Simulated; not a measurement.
A series of calculations on Be$_{16}$H

Part 1: Relaxation

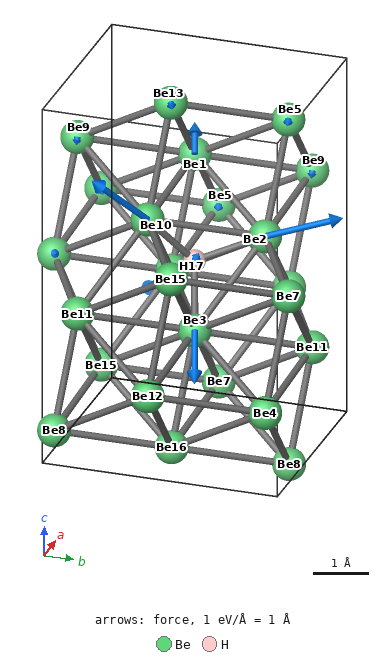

Starting geometry of a defect cell of composition Be16H with the computed forces as blue arrows. The picture is a ball-and-stick view of the cell of the calculation, reduced to other axes (origin shifted), seen from a free direction. Lengths and directions refer to the drawn axes.

It is an interstitial H in hcp Be. The run was meant to prepare an end point of a later path (interstitial hop) calculation, from a guessed geometry; whether the relaxed structure still is that end point isn't judged here.

All numbers below come from DFT PBE-D3(BJ), scalar-relativistic, plane waves, PAW.

The input:
```yaml
crystal:
  lattice:
    - [-2.29, -3.966396, 0.0]
    - [3.435, -1.983198, 0.0]
    - [0.0, 0.0, 7.17686]
  atoms:
    - { symbol: Be, position: [0.75, 0.5, 0.0] }
    - { symbol: Be, position: [0.5, 0.3333333, 0.25] }
    - { symbol: Be, position: [0.75, 0.5, 0.5] }
    - { symbol: Be, position: [0.5, 0.3333333, 0.75] }
    - { symbol: Be, position: [0.5, 0.0, 0.0] }
    - { symbol: Be, position: [0.25, 0.8333333, 0.25] }
    - { symbol: Be, position: [0.5, 0.0, 0.5] }
    - { symbol: Be, position: [0.25, 0.8333333, 0.75] }
    - { symbol: Be, position: [0.25, 0.5, 0.0] }
    - { symbol: Be, position: [0.0, 0.3333333, 0.25] }
    - { symbol: Be, position: [0.25, 0.5, 0.5] }
    - { symbol: Be, position: [0.0, 0.3333333, 0.75] }
    - { symbol: Be, position: [0.0, 0.0, 0.0] }
    - { symbol: Be, position: [0.75, 0.8333333, 0.25] }
    - { symbol: Be, position: [0.0, 0.0, 0.5] }
    - { symbol: Be, position: [0.75, 0.8333333, 0.75] }
    - { symbol: H, position: [0.7508246, 0.50043, 0.3021273] }
basis:
  ecutwfc: 420.0
kpoints:
  mp_grid: { grid: [5, 6, 4] }
hamiltonian:
  xc: pbe
  dispersion: d3bj
scf:
  occupations: { method: gaussian, width: 0.05 }
  lower_state_search: "off"
relax:
  f_tol: 0.03
  max_steps: 60
  adjacent_minimum: "off"
output:
  write_density: true
  write_potential: true
  elf: true
  volumetric_format: npy
```

Run as
```bash
dft run input.yaml --threads 2 --pin off --max-ram 5120MiB --backend cpu --events-out ev --progress --plain --runs-dir out
```

**What follows when this structure is relaxed?**

It isn't relaxed: the largest force vector, on Be14, is 1.56 eV/Å. The final displacements follow the starting forces only in part (cosine between the two patterns 0.78). The largest move is that of H17, 0.15 Å along +c. By element the largest moves are H 0.15 Å, Be 0.14 Å. The lattice vectors keep their values. Some distances before and after: Be10–Be14 2.290 → 2.504 Å, Be2–Be10 2.290 → 2.494 Å, Be2–Be10 (another image) 2.290 → 2.086 Å, Be3–H17 1.420 → 1.596 Å. Bond angles that change, for instance: Be2–H17–Be3 105.6° → 98.5°, Be2–H17–Be14 112.7° → 118.0°, Be2–H17–Be10 112.8° → 117.3°. The energy falls by 0.308 eV per cell of the calculation in 3 accepted moves (4 points after the start). The largest force component goes from 1.5 to 0.016 eV/Å. The line search rejected the trial step at point 3 of the run, counted from 0.

Limits of the set-up: the periodic images lie only 4.0 Å apart, so the values are limited by the cell's size.

Part 2: Relaxation

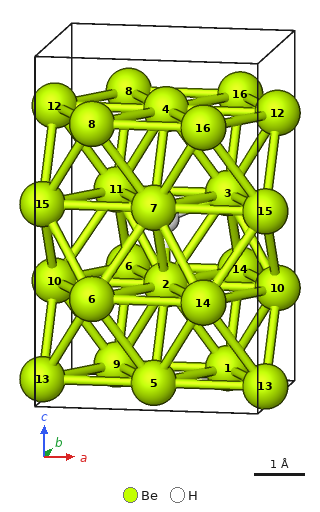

A defect cell of composition Be$_{16}$H, before the relaxation. The picture is a ball-and-stick view of the cell of the calculation (origin shifted), seen slightly off an axis.

It is an interstitial H in hcp Be. The run was meant to prepare an end point of a later path (interstitial hop) calculation, from a guessed geometry; whether the relaxed structure still is that end point isn't judged here.

Level of theory: DFT PBE-D3(BJ), scalar-relativistic, plane waves, PAW.

Input
```yaml
crystal:
  lattice:
    - [-2.29, -3.966396, 0.0]
    - [3.435, -1.983198, 0.0]
    - [0.0, 0.0, 7.17686]
  atoms:
    - { symbol: Be, position: [0.75000007, 0.50000004, 0.0] }
    - { symbol: Be, position: [0.50000004, 0.33333336, 0.25] }
    - { symbol: Be, position: [0.75000007, 0.50000004, 0.5] }
    - { symbol: Be, position: [0.50000004, 0.33333336, 0.75] }
    - { symbol: Be, position: [0.50000003, 2.0e-08, 0.0] }
    - { symbol: Be, position: [0.25000004, 0.83333336, 0.25] }
    - { symbol: Be, position: [0.50000003, 2.0e-08, 0.5] }
    - { symbol: Be, position: [0.25000004, 0.83333336, 0.75] }
    - { symbol: Be, position: [0.25000003, 0.50000002, 0.0] }
    - { symbol: Be, position: [1.0e-08, 0.33333334, 0.25] }
    - { symbol: Be, position: [0.25000003, 0.50000002, 0.5] }
    - { symbol: Be, position: [1.0e-08, 0.33333334, 0.75] }
    - { symbol: Be, position: [0.0, 0.0, 0.0] }
    - { symbol: Be, position: [0.75000008, 0.83333338, 0.25] }
    - { symbol: Be, position: [0.0, 0.0, 0.5] }
    - { symbol: Be, position: [0.75000008, 0.83333338, 0.75] }
    - { symbol: H, position: [0.49561187, 0.32382377, 0.43838822] }
basis:
  ecutwfc: 420.0
kpoints:
  mp_grid: { grid: [5, 6, 4] }
hamiltonian:
  xc: pbe
  dispersion: d3bj
scf:
  occupations: { method: gaussian, width: 0.05 }
  lower_state_search: "off"
relax:
  f_tol: 0.03
  max_steps: 60
  adjacent_minimum: "off"
output:
  write_density: true
  write_potential: true
  elf: true
  volumetric_format: npy
```

Command:
```bash
dft run input.yaml --threads 2 --pin off --max-ram 5120MiB --backend cpu --events-out ev --progress --plain --runs-dir out
```

Q: Where does the relaxation end?

A: H17 moves most: 0.23 Å roughly along +c. By element the largest moves are H 0.23 Å, Be 0.14 Å. The cell doesn't change. Some distances before and after: Be2–H17 1.353 → 1.604 Å, Be3–Be7 2.290 → 2.505 Å, Be3–Be11 2.290 → 2.495 Å, Be3–Be11 (another image) 2.290 → 2.085 Å. Among the angles between lasting bonds that change: Be2–H17–Be7 110.6° → 98.5°, Be2–H17–Be11 108.3° → 98.1°, Be3–H17–Be11 108.3° → 117.5°. After 4 accepted moves (5 points after the start) the energy has fallen by 0.346 eV per cell of the calculation. The largest force component goes from 1.5 to 0.015 eV/Å. 1 step only repeated the SCF at the same geometry.

Final geometry:

```
Be H
1.0
    -2.29000   -3.96640    0.00000
     3.43500   -1.98320    0.00000
     0.00000    0.00000    7.17686
Be H
16 1
Direct
  0.75116 0.50005 0.99849
  0.49973 0.33204 0.24620
  0.77216 0.51274 0.49897
  0.49971 0.33287 0.75436
  0.49974 0.99655 0.99825
  0.24756 0.83321 0.24734
  0.49974 0.96504 0.49847
  0.24908 0.83357 0.74704
  0.24831 0.50004 0.99850
  0.99975 0.33200 0.24558
  0.22733 0.51271 0.49895
  0.99975 0.33224 0.74821
  0.99973 0.00036 0.99721
  0.75195 0.83323 0.24734
  0.99976 0.01083 0.49677
  0.75038 0.83360 0.74704
  0.49977 0.32940 0.46967
```

After the run, drawn alike:

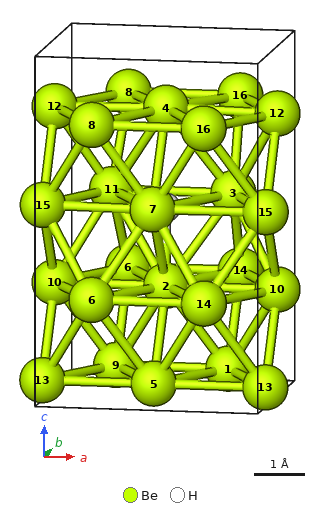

Limits of the set-up: the periodic images lie only 4.0 Å apart, so the values are limited by the cell's size.

Part 3: Path

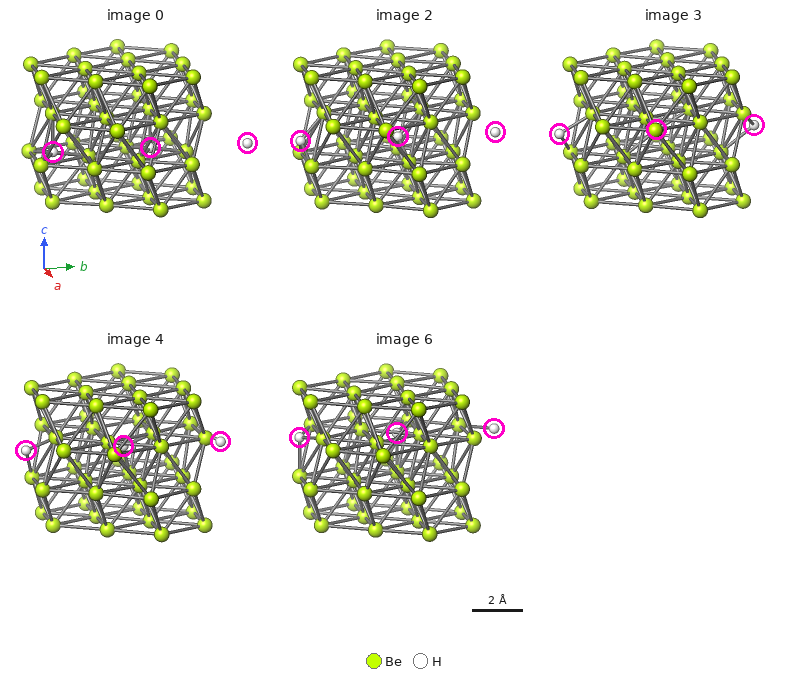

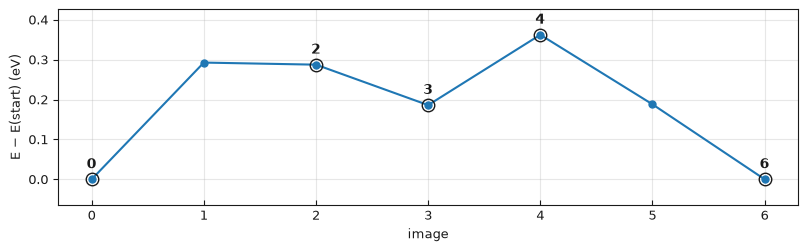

NEB run on Be with an interstitial H (17 atoms in the cell). Images are numbered from 0 (start) to 6 (end). The picture is a ball-and-stick view of the atoms within 4.6 Å of the middle of the path, seen slightly off an axis. The moving atom is ringed, with any periodic copies. Bonds to atoms that aren't drawn are left out.

These are results of DFT PBE-D3(BJ), scalar-relativistic, plane waves, PAW, not measurements.

Input file:
```yaml
crystal:
  lattice:
    - [-2.29, -3.966396, 0.0]
    - [3.435, -1.983198, 0.0]
    - [0.0, 0.0, 7.17686]
  atoms:
    - { symbol: Be, position: [0.7500503, 0.49992941, -0.00507834] }
    - { symbol: Be, position: [0.47780623, 0.32022273, 0.25025] }
    - { symbol: Be, position: [0.75005473, 0.50044843, 0.50356763] }
    - { symbol: Be, position: [0.49851514, 0.33278747, 0.75089922] }
    - { symbol: Be, position: [0.49947382, -0.00076819, 0.00223711] }
    - { symbol: Be, position: [0.25003315, 0.82190241, 0.25235784] }
    - { symbol: Be, position: [0.49777602, -0.00039083, 0.50217722] }
    - { symbol: Be, position: [0.2500543, 0.83249428, 0.75220129] }
    - { symbol: Be, position: [0.25005583, 0.50046636, 0.00115099] }
    - { symbol: Be, position: [0.02228683, 0.32021502, 0.25023579] }
    - { symbol: Be, position: [0.25004391, 0.50071834, 0.50391694] }
    - { symbol: Be, position: [0.00158431, 0.33278813, 0.75089702] }
    - { symbol: Be, position: [0.00063252, -0.00077685, 0.002235] }
    - { symbol: Be, position: [0.75004657, 0.86757381, 0.25055494] }
    - { symbol: Be, position: [0.00232641, -0.00039802, 0.50217361] }
    - { symbol: Be, position: [0.75004675, 0.83637093, 0.75112441] }
    - { symbol: H, position: [0.75003778, 0.50351298, 0.28122662] }
basis:
  ecutwfc: 420.0
kpoints:
  mp_grid: { grid: [5, 6, 4] }
hamiltonian:
  xc: pbe
  dispersion: d3bj
scf:
  occupations: { method: gaussian, width: 0.05 }
  lower_state_search: "off"
neb:
  images: 5
  f_tol: 0.05
  initial_path: linear
  max_iterations: 48
  final_atoms:
    - { symbol: Be, position: [0.75115688, 0.50005462, -0.00150762] }
    - { symbol: Be, position: [0.4997311, 0.3320388, 0.24619716] }
    - { symbol: Be, position: [0.77216184, 0.51273744, 0.49897275] }
    - { symbol: Be, position: [0.49970936, 0.33286964, 0.75436384] }
    - { symbol: Be, position: [0.49973983, -0.00344533, -0.00175382] }
    - { symbol: Be, position: [0.24756222, 0.83321038, 0.24733763] }
    - { symbol: Be, position: [0.49974134, -0.03495508, 0.49846541] }
    - { symbol: Be, position: [0.24908016, 0.83357249, 0.74703933] }
    - { symbol: Be, position: [0.24831357, 0.50004055, -0.0014998] }
    - { symbol: Be, position: [-0.00024968, 0.33199581, 0.2455792] }
    - { symbol: Be, position: [0.22733058, 0.51270912, 0.49895267] }
    - { symbol: Be, position: [-0.00025242, 0.33224468, 0.74821254] }
    - { symbol: Be, position: [-0.00027214, 0.00035646, -0.00279278] }
    - { symbol: Be, position: [0.75194838, 0.83322602, 0.24733944] }
    - { symbol: Be, position: [-0.00024157, 0.01083403, 0.49676942] }
    - { symbol: Be, position: [0.75038273, 0.83359947, 0.74704397] }
    - { symbol: H, position: [0.49977028, 0.3294017, 0.46966889] }
  order_check: true
```

Launched with:
```bash
dft run input.yaml --threads 2 --pin off --max-ram 5120MiB --backend cpu --events-out ev --progress --plain --runs-dir out
```

### Describe the mechanism and the energy profile.

The two ends have the same energy, and the highest point, image 4, lies 0.36 eV above the start. The profile has 2 maxima (images 1, 4) with a dip at image 3 (+0.19 eV), so the process runs in steps. The path has more than one stage, and so few images may leave a stage unresolved. The H atom travels furthest, 1.90 Å from end to end, along [−3 −2 2], on a path that bends up to 0.95 Å away from the straight line. At the highest image its nearest neighbour (Be) is 1.43 Å away, against 1.46 Å at the start, and the surrounding atoms stand up to 0.11 Å off the mean of their end positions. The band converged in 17 iterations. The climbing image converged on the top of the path. A check of its curvatures didn't confirm a first-order saddle.

Limits of the set-up: the periodic images lie only 4.0 Å apart, so the values are limited by the cell's size.

Wall times with 17 atoms in the input: PBE-D3(BJ) relaxation (2 runs), 60 to 65 s each; PBE-D3(BJ) path search, 26 min. They ran on 2 threads of Arm Neoverse V1. The times give a sense of scale, and aren't a controlled comparison. The hosts were shared with other jobs. The program was a development build.
